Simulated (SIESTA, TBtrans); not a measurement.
# Green-function transport: 5 atomic layers of AlAs(001), As-terminated, between Pt(100) leads (relaxed at zero bias, lead layers held), part 2 of 3

Aim: how much does the transmission of 5 atomic layers of AlAs(001), As-terminated, between Pt(100) leads (relaxed at zero bias, lead layers held) hang on the level of theory, and what does each level cost? The current runs along the third cell vector; the first and last atoms are layers of the leads.

SIESTA 5.4.2 and TBtrans 5.4.2; PBE, numerical atomic orbitals (DZP), PseudoDojo norm-conserving files converted to PSML; other levels are named step by step (the session's first sound run).

So far. Step 2 (Relaxation with the leads held): The path lists 4 of the run's 5 geometries; the energy of the last one is missing from the table. From the first geometry to the last the energy changes by -0.200 eV. Step 3 (The electrode): SIESTA lists orbital radii in bohr. The longest on the lead's atoms, 6.39 bohr, is 3.38 Å, so two such orbitals overlap up to 6.77 Å; the nearest atoms of layers two apart are 10.12 Å apart.

### Step 4. Self-consistent junction, 0 V, case PBE, DZP, periodic

This step: PBE, numerical atomic orbitals (DZP), PseudoDojo norm-conserving files converted to PSML; periodic run of the junction (SIESTA 5.4.2).

System of this step: 5 atomic layers of AlAs(001), As-terminated, between Pt(100) leads as built, then relaxed. The cell holds 31 atoms: 26 Pt, 3 As and 2 Al. Cell: a = 3.970 Å, b = 3.970 Å, c = 33.105 Å, α = 90.0°, β = 90.0°, γ = 90.0°. Regions: left electrode layer, 8 atoms (8 Pt); scattering region, 15 atoms (10 Pt, 3 As and 2 Al); right electrode layer, 8 atoms (8 Pt). The structure's axis is c.

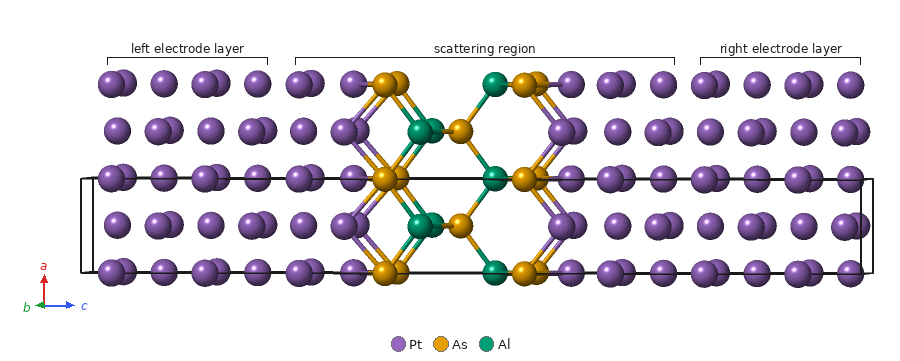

The cell of this step (platinum purple, arsenic orange, aluminium teal). 2×1×1 cells are drawn. Some periodic images of atoms are drawn too.

The junction runs as a periodic cell, and its Hamiltonian is saved for the transmission.

File DEV.fdf:

```
SystemLabel DEV
NumberOfAtoms 31
NumberOfSpecies 3
%block ChemicalSpeciesLabel
  1 78 Pt
  2 33 As
  3 13 Al
%endblock ChemicalSpeciesLabel
LatticeConstant 1.0 Ang
%block LatticeVectors
  3.970000 0.000000 0.000000
  0.000000 3.970000 0.000000
  0.000000 0.000000 33.104624
%endblock LatticeVectors
AtomicCoordinatesFormat Ang
%block AtomicCoordinatesAndAtomicSpecies
  0.000000 0.000000 0.992500 1
  1.985000 1.985000 0.992500 1
  1.985000 0.000000 2.977500 1
  0.000000 1.985000 2.977500 1
  0.000000 0.000000 4.962500 1
  1.985000 1.985000 4.962500 1
  1.985000 0.000000 6.947500 1
  0.000000 1.985000 6.947500 1
  -0.000000 0.000000 8.959537 1
  1.985000 1.985000 8.894460 1
  1.985000 -0.000000 10.869157 1
  0.000000 1.985000 11.017203 1
  0.000000 0.000000 12.600511 2
  1.985000 0.000000 14.094798 3
  1.985000 1.985000 15.561462 2
  0.000000 1.985000 17.025874 3
  0.000000 -0.000000 18.521122 2
  1.985000 -0.000000 20.104056 1
  -0.000000 1.985000 20.252496 1
  -0.000000 0.000000 22.164261 1
  1.985000 1.985000 22.227166 1
  1.985000 0.000000 24.192618 1
  0.000000 1.985000 24.170971 1
  0.000000 0.000000 26.157124 1
  1.985000 1.985000 26.157124 1
  1.985000 0.000000 28.142124 1
  0.000000 1.985000 28.142124 1
  0.000000 0.000000 30.127124 1
  1.985000 1.985000 30.127124 1
  1.985000 0.000000 32.112124 1
  0.000000 1.985000 32.112124 1
%endblock AtomicCoordinatesAndAtomicSpecies
XC.Functional GGA
XC.Authors PBE
PAO.BasisSize DZP
PAO.EnergyShift 0.01 Ry
PAO.SplitNorm 0.15
Mesh.Cutoff 300 Ry
ElectronicTemperature 300 K
Spin non-polarized
MaxSCFIterations 200
SCF.MustConverge true
SCF.DM.Tolerance 0.0001
SCF.H.Tolerance 0.001 eV
SCF.Mixer.Method Pulay
SCF.Mixer.Weight 0.05
SCF.Mixer.History 10
WriteMullikenPop 1
%block kgrid.MonkhorstPack
  8 0 0 0.0
  0 8 0 0.0
  0 0 2 0.0
%endblock kgrid.MonkhorstPack
%block TS.Elecs
  Left
  Right
%endblock TS.Elecs
%block TS.Elec.Left
  HS ELEC.TSHS
  DM-init bulk
  chemical-potential Left
  semi-inf-direction -A3
  electrode-position 1
  bulk true
  Eta 0.0001 eV
  Out-of-core true
  tbt.Out-of-core false
%endblock TS.Elec.Left
%block TS.Elec.Right
  HS ELEC.TSHS
  DM-init bulk
  chemical-potential Right
  semi-inf-direction +A3
  electrode-position end -1
  bulk true
  Eta 0.0001 eV
  Out-of-core true
  tbt.Out-of-core false
%endblock TS.Elec.Right
%block TS.ChemPots
  Left
  Right
%endblock TS.ChemPots
%block TS.ChemPot.Left
  mu V/2
  contour.eq
    begin
      C-Left
      T-Left
    end
%endblock TS.ChemPot.Left
%block TS.Contour.C-Left
  part circle
  from -120.0 eV + V/2 to -10 kT + V/2
  points 40
  method g-legendre
%endblock TS.Contour.C-Left
%block TS.Contour.T-Left
  part tail
  from prev to inf
  points 10
  method g-fermi
%endblock TS.Contour.T-Left
%block TS.ChemPot.Right
  mu -V/2
  contour.eq
    begin
      C-Right
      T-Right
    end
%endblock TS.ChemPot.Right
%block TS.Contour.C-Right
  part circle
  from -120.0 eV - V/2 to -10 kT - V/2
  points 40
  method g-legendre
%endblock TS.Contour.C-Right
%block TS.Contour.T-Right
  part tail
  from prev to inf
  points 10
  method g-fermi
%endblock TS.Contour.T-Right
TS.Elecs.Neglect.Principal true
TS.Contours.Eq.Pole 2.5 eV
%block TS.Contours.nEq
  neq
%endblock TS.Contours.nEq
%block TS.Contour.nEq.neq
  part line
  from -|V|/2 - 5 kT to |V|/2 + 5 kT
  delta 0.02 eV
  method mid-rule
%endblock TS.Contour.nEq.neq
Diag.ParallelOverK true
SaveElectrostaticPotential true
DM.UseSaveDM true
SolutionMethod diagon
TS.HS.Save true
```

On the command line:

```
$ OMP_NUM_THREADS=1 mpirun -n 4 siesta DEV.fdf > periodic.scf0.out
```

What it wrote:

```text
[set-up: chosen lines alone; mixer, timer, moment and ruler lines and repeats of a warning are left out throughout]
                           *  WELCOME TO SIESTA  *
reinit: Reading from file DEV.fdf
reinit: System Label: DEV
Semicore shell(s) with  8 electrons included in the valence for Pt
Semicore shell(s) with 10 electrons included in the valence for As
# WARNING: This information might be incomplete!
siesta: System type = bulk
initatomlists: Number of atoms, orbitals, and projectors:     31   574   922
redata: Spin configuration                          = none
redata: Mesh Cutoff                                 =   300.0000 Ry
redata: Max. number of SCF Iter                     =      200
Total number of electrons:   519.000000
siesta: k-grid: Number of k-points = 77
Attempting to read DM from file... Failed...
InitMesh: MESH = 48 x 48 x 360 = 829440
InitMesh: Mesh cutoff (required, used) =   300.000   326.836 Ry
[...]
iscf     Eharris(eV)        E_KS(eV)     FreeEng(eV)     dDmax    Ef(eV) dHmax(eV)
   scf:    1   -96481.035044   -99592.750627   -99592.855082  1.025258  0.227421267.782351
   scf:    2    39546.951652   -58848.795432   -58848.825199 13.901920  1.026782**********
   scf:    3   -98789.763513  -100870.021767  -100870.092444 14.005249 -0.841580 92.519235
   scf:    4   -99478.463706  -100723.008814  -100723.103960  0.543557 -0.761142132.852478
   scf:    5   -99496.205964  -100519.074516  -100519.154332  0.402115 -0.873364165.003193
   scf:    6  -101064.734752  -101104.596200  -101104.687037  0.298417 -0.938760 21.149436
   scf:    7  -101114.274587  -101114.883734  -101114.970711  0.078448 -1.014305 11.518048
   scf:    8  -100857.830568  -101036.165909  -101036.269477  0.356811 -1.609081 58.332071
   scf:    9  -100991.664764  -101018.787619  -101018.886665  0.170731 -1.979893 58.286746
   scf:   10  -101053.539176  -101074.752164  -101074.856696  0.197575 -2.315220 55.129212
   scf:   11  -101122.188279  -101142.455364  -101142.564608  0.093071 -2.325613 11.453702
   scf:   12  -101071.367820  -101126.096955  -101126.206495  0.091428 -2.349124 28.628093
   scf:   13  -101149.521856  -101146.232668  -101146.341877  0.049199 -2.354715  3.054516
   scf:   14  -101146.249826  -101146.422007  -101146.530971  0.007006 -2.368889  1.564743
   scf:   15  -101146.154258  -101146.324685  -101146.433676  0.005188 -2.387105  2.536941
   scf:   16  -101146.360062  -101146.480309  -101146.589549  0.007837 -2.401768  0.835328
   scf:   17  -101146.487650  -101146.495601  -101146.605002  0.001758 -2.406543  0.219604
   scf:   18  -101146.492686  -101146.496411  -101146.606044  0.001143 -2.409005  0.311970
   scf:   19  -101146.498328  -101146.498281  -101146.608021  0.000853 -2.410074  0.150491
   scf:   20  -101146.499943  -101146.499345  -101146.609224  0.001279 -2.410853  0.106141
   scf:   21  -101146.500131  -101146.499960  -101146.610013  0.001268 -2.412494  0.076855
   scf:   22  -101146.500141  -101146.500127  -101146.610268  0.000707 -2.413434  0.038648
   scf:   23  -101146.500086  -101146.500118  -101146.610320  0.000355 -2.414298  0.035268
   scf:   24  -101146.500078  -101146.500105  -101146.610360  0.000235 -2.415180  0.021698
   scf:   25  -101146.500049  -101146.500081  -101146.610378  0.000216 -2.415927  0.020675
   scf:   26  -101146.500045  -101146.500068  -101146.610401  0.000175 -2.416563  0.024874
   scf:   27  -101146.499972  -101146.500025  -101146.610430  0.000394 -2.418060  0.008216
   scf:   28  -101146.499993  -101146.500010  -101146.610433  0.000127 -2.418529  0.004155
   scf:   29  -101146.500011  -101146.500011  -101146.610433  0.000030 -2.418594  0.003099
   scf:   30  -101146.500025  -101146.500018  -101146.610434  0.000043 -2.418532  0.003615
   scf:   31  -101146.500008  -101146.500013  -101146.610434  0.000032 -2.418650  0.001426
   scf:   32  -101146.500013  -101146.500013  -101146.610434  0.000013 -2.418684  0.002218
   scf:   33  -101146.500016  -101146.500015  -101146.610434  0.000020 -2.418711  0.001724
   scf:   34  -101146.500016  -101146.500015  -101146.610435  0.000016 -2.418744  0.001455
   scf:   35  -101146.500017  -101146.500016  -101146.610435  0.000021 -2.418768  0.001088
   scf:   36  -101146.500016  -101146.500016  -101146.610435  0.000019 -2.418799  0.001211
   scf:   37  -101146.500012  -101146.500014  -101146.610435  0.000027 -2.418879  0.000320
SCF Convergence by DM+H criterion
max |DM_out - DM_in|         :     0.0000267778
max |H_out - H_in|      (eV) :     0.0003197182
SCF cycle converged after 37 iterations
[...]
siesta: E_KS(eV) =          -101146.5000
[...]
Max    0.262972    constrained
[...]
siesta: Final energy (eV):
siesta:  Band Struct. =  -16677.750436
siesta:       Kinetic =   32617.892023
siesta:       Hartree =   84057.746605
siesta:         Edftu =       0.000000
siesta:       Eso     =       0.000000
siesta:    Ext. field =       0.000000
siesta:         Exch. =  -17676.782309
siesta:         Corr. =   -1127.115401
siesta:     Bulk bias =       0.000000
siesta:   Exch.-corr. =  -18803.897710
siesta:  Ion-electron = -203994.369163
siesta:       Ion-ion =    4976.128231
siesta:       Ekinion =       0.000000
siesta: D3 dispersion =       0.000000
siesta:         Total = -101146.500014
siesta:         Fermi =      -2.418879
siesta: Atomic forces (eV/Ang):
siesta:      1    0.000000   -0.000000    0.036766
siesta:      2   -0.000000    0.000000   -0.024873
siesta:      3   -0.000000    0.000000   -0.011079
siesta:      4    0.000000    0.000000    0.061647
siesta:      5   -0.000000   -0.000000   -0.122803
siesta:      6   -0.000000    0.000000    0.136987
siesta:      7    0.000000   -0.000000    0.027733
siesta:      8   -0.000000    0.000000   -0.262972
siesta:      9   -0.000000    0.000000   -0.026875
siesta:     10   -0.000000   -0.000000   -0.000105
siesta:     11    0.000000    0.000000   -0.058226
siesta:     12    0.000000    0.000000    0.097725
siesta:     13    0.000000    0.000000    0.104368
siesta:     14    0.000000    0.000000    0.026725
siesta:     15   -0.000000   -0.000000   -0.010526
siesta:     16   -0.000000    0.000000   -0.010106
siesta:     17    0.000000    0.000000   -0.108221
siesta:     18   -0.000000    0.000000   -0.091560
siesta:     19   -0.000000   -0.000000    0.087937
siesta:     20    0.000000    0.000000    0.057203
siesta:     21   -0.000000    0.000000    0.039552
siesta:     22   -0.000000    0.000000    0.014778
siesta:     23   -0.000000   -0.000000   -0.029760
siesta:     24    0.000000    0.000000    0.198577
siesta:     25   -0.000000   -0.000000   -0.056205
siesta:     26   -0.000000    0.000000   -0.063531
siesta:     27    0.000000   -0.000000    0.024773
siesta:     28    0.000000   -0.000000   -0.053824
siesta:     29   -0.000000    0.000000    0.007240
siesta:     30    0.000000    0.000000    0.022123
siesta:     31    0.000000   -0.000000    0.005596
siesta: ----------------------------------------
siesta:    Tot    0.000000    0.000000    0.019062
[...]
WARNING: BASIS_ENTHALPY and BASIS_HARRIS_ENTHALPY files are deprecated. They will be removed in future releases.
[...]
Mulliken Atomic Populations:
Atom #   charge [q] valence [e]  Species
     1    -0.000654   18.000654  Pt
     2     0.000191   17.999809  Pt
     3     0.001121   17.998879  Pt
     4    -0.000487   18.000487  Pt
     5     0.002739   17.997261  Pt
     6    -0.002932   18.002932  Pt
     7    -0.006674   18.006674  Pt
     8    -0.001522   18.001522  Pt
     9     0.002795   17.997205  Pt
    10    -0.041963   18.041963  Pt
    11     0.010177   17.989823  Pt
    12     0.141230   17.858770  Pt
    13     0.124284   14.875716  As
    14    -0.565176    3.565176  Al
    15     0.675369   14.324631  As
    16    -0.565927    3.565927  Al
    17     0.123588   14.876412  As
    18     0.141176   17.858824  Pt
    19     0.010016   17.989984  Pt
    20     0.003508   17.996492  Pt
    21    -0.040883   18.040883  Pt
    22    -0.001831   18.001831  Pt
    23    -0.007106   18.007106  Pt
    24     0.002089   17.997911  Pt
    25    -0.003333   18.003333  Pt
    26    -0.000672   18.000672  Pt
    27     0.001102   17.998898  Pt
    28    -0.000133   18.000133  Pt
    29     0.000694   17.999306  Pt
    30    -0.000349   18.000349  Pt
    31    -0.000439   18.000439  Pt
--------------------
 Total    -0.000000
[...]
Job completed
Job completed
```

Elapsed: 18 min, on 4 MPI ranks of Arm Neoverse N1, shared host; peak memory 1.4 GiB.

This step gave:

| Quantity | Value |
| --- | --- |
| free energy | -101146.6104 eV |
| Fermi energy | -2.419 eV |
| orbitals | 574 |
| lead step | 0.002898 eV |

This run is periodic; the leads' self-energies come in only at the next step. Counted from each run's Fermi level, the end layer's on-site energies lie 0.0029 eV from those of the bulk electrode, a small step on average.

### Step 5. Transmission at zero bias, case PBE, DZP, periodic

This step: PBE, numerical atomic orbitals (DZP), PseudoDojo norm-conserving files converted to PSML; Hamiltonian of the periodic cell between leads' self-energies (TBtrans 5.4.2).

With the Hamiltonian fixed, the transmission follows on an energy grid along the real axis; no further self-consistency is needed.

File TBT.fdf:

```
TS.Voltage 0 eV
TBT.HS DEV.TSHS
%block TBT.k
  14 0 0 0.0
  0 14 0 0.0
  0 0 1 0.0
%endblock TBT.k
%block TBT.Contour.line
  from -1.02 eV to 1.02 eV
  delta 0.04 eV
  method mid-rule
%endblock TBT.Contour.line
TBT.T.Bulk true
TBT.DOS.Gf true
TBT.T.Eig 0
TBT.Elecs.Eta 0.0001 eV
%include DEV.fdf
```

On the command line:

```
$ OMP_NUM_THREADS=1 mpirun -n 4 tbtrans TBT.fdf > periodic.tbt0.out
```

What it wrote:

```text
[set-up: chosen lines alone; mixer, timer, moment and ruler lines and repeats of a warning are left out throughout]
                           *  WELCOME TO TBtrans  *
reinit: Reading from file TBT.fdf
reinit: System Label: DEV
tbt: Number of transport k-points = 100
tbt: Electronic temperature (reference)             =  300.0000 K
tbt: No applied bias
tbt:           >> Electrodes <<
tbt: >> Left
tbt:   Chemical shift                               =    0.000000 eV
tbt:   Electronic temperature                       =  300.000000 K
tbt:   Electrode self-energy imaginary Eta          =  0.1000E-03 eV
tbt: >> Right
tbt:   Chemical shift                               =    0.000000 eV
tbt:   Electronic temperature                       =  300.000000 K
tbt:   Electrode self-energy imaginary Eta          =  0.1000E-03 eV
ts:              >> TBtrans contour <<
 Left principal cell is perfect!
 Right principal cell is perfect!
Region (15): [A]-device
  [ 9 -- 23 ]
  [ 1 -- 8 ]
  [ 9 -- 14 ]
  [ 24 -- 31 ]
  [ 17 -- 23 ]
Region (3): [TRI] device region
tbt: [memory] sum of electrode and sparse: 12.749 MB
tbt: Estimated file size of DEV.TBT.nc: 11.235 MB
[...]
Currents (ensure entire Fermi function window):
Left -> Right, V [V] / I [A]:  0.00000     V /  0.00000     A
Left -> Right, V [V] / P [W]:  0.00000     V /  0.00000     W
```

Elapsed: 13 min, on 4 MPI ranks; peak memory 0.23 GiB.

This step gave:

| Item | Value |
| --- | --- |
| transmission at the Fermi level | 0.3738 |
| open channels of the lead | 4.118 |
| conductance | 0.3789 G₀ |
| conductance per area | 1.86e14 S/m² |

One spin. The transmission by energy, zero at the Fermi level:

```tsv
energy (eV)	transmission
-1.000	0.167
-0.880	0.183
-0.760	0.241
-0.640	0.273
-0.520	0.325
-0.400	0.341
-0.280	0.402
-0.160	0.411
-0.040	0.362
0.000	0.374
0.040	0.389
0.160	0.380
0.280	0.422
0.400	0.346
0.520	0.362
0.640	0.332
0.760	0.339
0.880	0.397
1.000	0.452
```

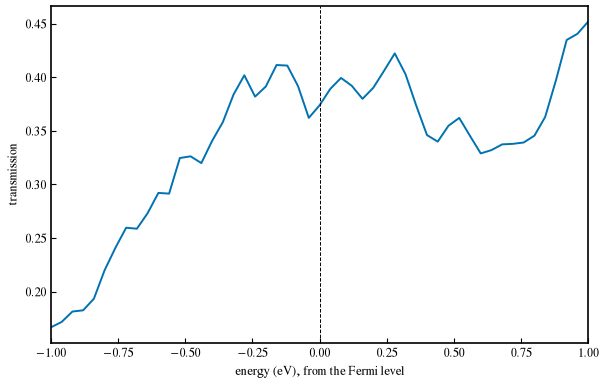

Transmission against energy.

At the mean Fermi level; k in fractions of b1, b2. Transmission by k, the first 40 of 100 rows:

```tsv
k1	k2	weight	t
-0.4286	0	0.0102	0.3822
-0.3571	0	0.0102	0.4395
-0.2857	0	0.0102	0.5429
-0.2143	0	0.0102	0.6119
-0.1429	0	0.0102	0.6356
-0.07143	0	0.0102	0.4552
0	0	0.005102	0.6265
0.5	0	0.005102	0.369
-0.4286	0.07143	0.0102	0.4469
-0.3571	0.07143	0.0102	0.508
-0.2857	0.07143	0.0102	0.5192
-0.2143	0.07143	0.0102	0.8965
-0.1429	0.07143	0.0102	0.1372
-0.07143	0.07143	0.0102	0.306
0	0.07143	0.0102	0.4339
0.07143	0.07143	0.0102	0.306
0.1429	0.07143	0.0102	0.1372
0.2143	0.07143	0.0102	0.8965
0.2857	0.07143	0.0102	0.5192
0.3571	0.07143	0.0102	0.508
0.4286	0.07143	0.0102	0.4469
0.5	0.07143	0.0102	0.431
-0.4286	0.1429	0.0102	0.2759
-0.3571	0.1429	0.0102	0.1438
-0.2857	0.1429	0.0102	0.4766
-0.2143	0.1429	0.0102	0.8582
-0.1429	0.1429	0.0102	0.7633
-0.07143	0.1429	0.0102	0.1546
0	0.1429	0.0102	0.5949
0.07143	0.1429	0.0102	0.1546
0.1429	0.1429	0.0102	0.7633
0.2143	0.1429	0.0102	0.8582
0.2857	0.1429	0.0102	0.4766
0.3571	0.1429	0.0102	0.1438
0.4286	0.1429	0.0102	0.2759
0.5	0.1429	0.0102	0.2654
-0.4286	0.2143	0.0102	0.01956
-0.3571	0.2143	0.0102	0.1041
-0.2857	0.2143	0.0102	0.4354
-0.2143	0.2143	0.0102	0.8038
```

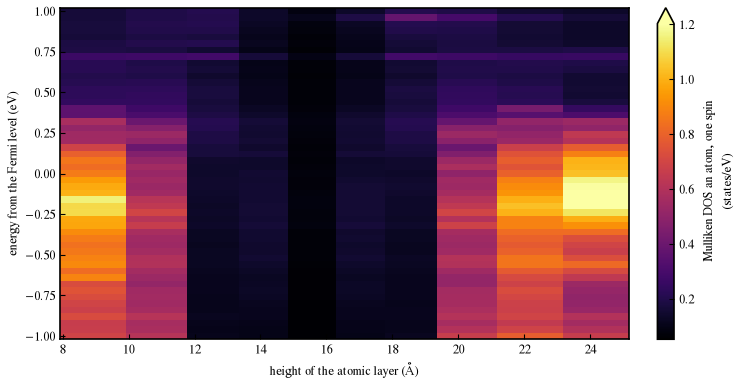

Mulliken DOS an atom, one spin over height of the atomic layer and energy from the Fermi level.

One spin. Open channels of the lead against energy, zero at the Fermi level:

```tsv
energy (eV)	open channels of the lead
-1.000	3.94
-0.920	3.94
-0.800	3.92
-0.720	4.00
-0.600	4.26
-0.520	4.26
-0.400	4.26
-0.320	4.53
-0.200	5.02
-0.120	4.89
0.000	4.12
0.120	3.07
0.200	2.47
0.320	2.37
0.400	1.86
0.480	1.58
0.600	1.62
0.720	1.78
0.800	1.70
0.880	1.70
1.000	1.70
```

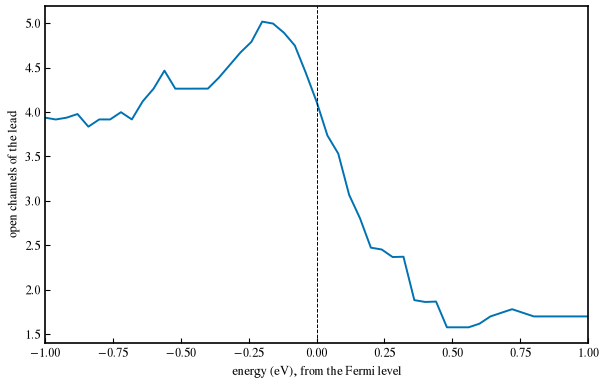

Open channels of the lead, plotted against energy.

One spin; device region. Table of density of states, device by energy, zero at the Fermi level; read off at these points:

```tsv
energy (eV)	density of states, device (states/eV)
-1.000	7.29
-0.880	6.99
-0.760	6.63
-0.640	7.12
-0.560	8.13
-0.520	7.97
-0.400	7.59
-0.280	8.81
-0.200	10.3
-0.160	9.96
-0.040	8.84
0.000	8.09
0.040	8.09
0.160	6.58
0.280	5.69
0.400	3.86
0.520	2.80
0.640	2.58
0.720	3.64
0.760	2.43
0.880	2.42
0.960	3.06
1.000	2.45
```

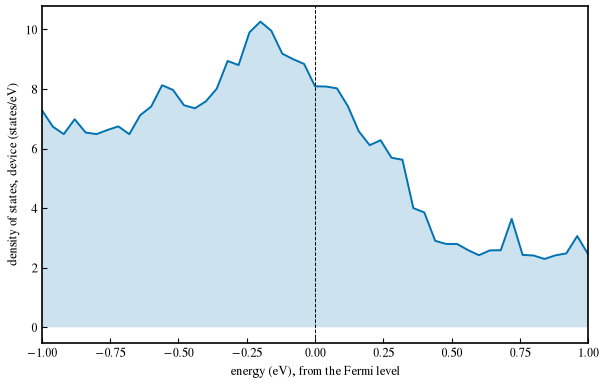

Density of states, device against energy.

The conductance is 0.379 G0. By hand: With G0 = 2e²/h = 77.48 µS, G = 0.379 × 77.48 µS = 29.4 µS, a resistance of 34.1 kΩ a cell. Per area that is a resistance of 0.00537 Ω µm², or 4.87 fΩ m² once the contact resistance of the lead's 4.101 channels (thermal mean) is taken off.

(Continued in part 3 of 3.)

[Logs are printed without paths, hosts, clocks, repeated set-up lines and the standing remarks that a program may print on its own settings, such as how far it seeks lower states.]

[Hosts, paths, dates, database ids (printed as entryN), source tags and the programs' standing remarks are cut or masked in the printed files.]

[The hand estimate by Mott's formula is printed only where it lies within 25 % of the full integral.]
